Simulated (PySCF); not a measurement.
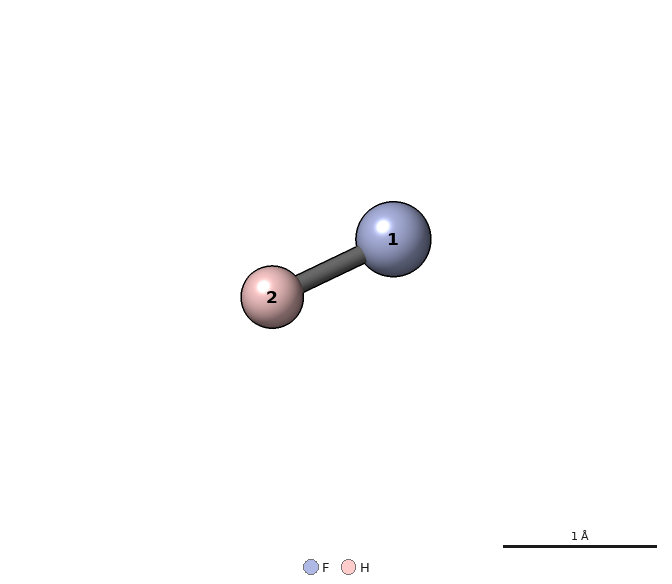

Atoms carry their numbers in the input. Computed geometry: PBE0-D4/def2-TZVP optimisation. No frequency run is at hand to confirm it as a minimum.

Which atoms are bonded, and how long are the bonds?

| bond | length (Å) |
| --- | --- |
| F1–H2 | 0.920 |

Cost: a run of the PBE0-D4/def2-TZVP relaxation behind this (2 atoms in its input) took 1.7 s (wall time) on 4 threads of Arm Neoverse V1. The host was shared with other jobs.
